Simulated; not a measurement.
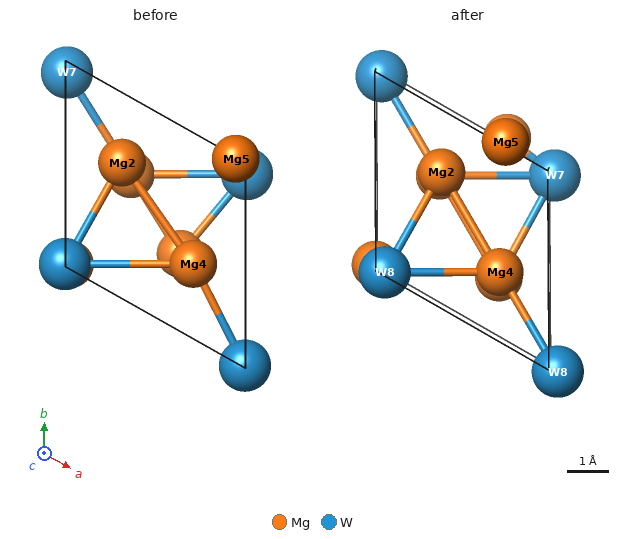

The structure of crystalline Mg3W (a generated structure, set up in P1) (coarse preliminary run) before (left) and after (right) a relaxation, at one scale.

The picture is a ball-and-stick view of the cell of the calculation, seen along the c axis.

The calculation used an electronic-structure code, DFT PBE, scalar-relativistic, plane waves, PAW.

Input
```yaml
crystal:
  lattice:
    - [5.0699181347, 0.0291269358, -0.0441541881]
    - [-2.509734401, 4.3884357728, 0.0407371756]
    - [-0.0978289167, 0.0477395417, 10.8378560044]
  atoms:
    - { symbol: Mg, position: [0.36282954, 0.6275160032, 0.2576069101] }
    - { symbol: Mg, position: [0.313955392, 0.6599946547, 0.7356142994] }
    - { symbol: Mg, position: [0.6391597394, 0.3775226806, 0.2623197014] }
    - { symbol: Mg, position: [0.7095817448, 0.3635078794, 0.7435406337] }
    - { symbol: Mg, position: [-0.0546813313, -0.0099734002, 0.001804439] }
    - { symbol: Mg, position: [0.0239997641, 0.0234400729, 0.4972794767] }
    - { symbol: W, position: [0.0083599969, -0.0533606028, 0.2722024311] }
    - { symbol: W, position: [-0.0032048459, 0.0113527123, 0.7296321086] }
basis:
  ecutwfc: 420
kpoints:
  mp_grid: { grid: [6, 6, 2] }
hamiltonian:
  xc: pbe
scf:
  occupations: { method: gaussian, width: 0.2 }
  lower_state_search: "off"
output:
  forces: true
  stress: true
  eigenvalues: true
relax:
  adjacent_minimum: "off"
  f_tol: 0.025
  max_steps: 60
  cell: { stress_tol: 0.25 }
```

Run as
```bash
dft run input.yaml --threads 1 --pin off --max-ram 2048MiB --backend cpu --events-out ev --progress --plain --runs-dir out
```

Q: Describe what moved and what it gained.

A: The run was cut off at its time limit before the relaxation converged, so the last structure is only a point on the way. Mg5 moves most relative to the cell: 1.02 Å roughly along [−3 1 0]. Largest moves by element: Mg 1.02 Å, W 0.46 Å. Cell: a 5.070 → 4.894 Å (−3.5 %), b 5.056 → 4.892 Å (−3.2 %), c 10.838 → 10.447 Å (−3.6 %), α 89.1° → 90.2°, β 91.0° → 90.9°, γ 119.4° → 120.1°. Volume −10.6 %. Some distances before and after: Mg3–W7 3.501 → 2.851 Å, Mg1–Mg3 2.302 → 2.896 Å, Mg1–Mg3 (another image) 3.335 → 2.794 Å, Mg1–Mg3 (another image) 3.242 → 2.809 Å. New bonds form: Mg3–W7 (3.50 → 2.85 Å). Bond angles that change, for instance: W7–Mg5–W8 167.5° → 118.4°, W7–Mg3–W7 141.7° → 113.4°, Mg4–Mg2–W8 178.3° → 154.7°. The space group stays P1 (No. 1). After 7 geometry steps the energy has fallen by 359 meV per atom. Largest force component: 3.1 eV/Å at the start, 0.54 eV/Å at the end. Pressure: 0.40 GPa at the start and −1.81 GPa at the end.

The PBE cell relaxation behind this (8 atoms in its input) was stopped at its time limit after 5.4 min of wall time on one thread of Arm Neoverse V2, with a peak memory of 0.63 GiB. The host was shared, so the time is rough. The program was a development build.
